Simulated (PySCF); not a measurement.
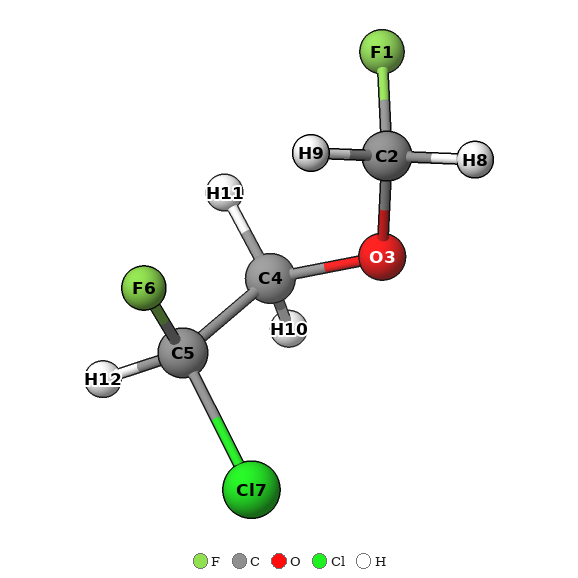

Computed geometry: PBE0-D3(BJ)/def2-SVP optimisation. No frequency run is at hand to confirm it as a minimum. Level of theory: delta-SCF UKS PBE, pcX-2 on the ionised atom, pcseg-1 elsewhere, spin-free X2C (PySCF 2.14.0).

Give the core-electron binding energies (to vacuum; p and d levels without spin–orbit splitting) of F1 1s, C2 1s, O3 1s, C4 1s, C5 1s, F6 1s, Cl7 1s, Cl7 2p.

```csv
atom,level,binding energy (eV)
F1,1s,691.6
C2,1s,293.7
O3,1s,538.5
C4,1s,292.1
C5,1s,293.9
F6,1s,692.2
Cl7,1s,2824.5
Cl7,2p,205.9
```

Timing: the PySCF run behind this (12 atoms in its input) took 34 s (wall time) on one thread of Arm Neoverse V1, with a peak memory of 0.69 GiB. The host was shared with other jobs.
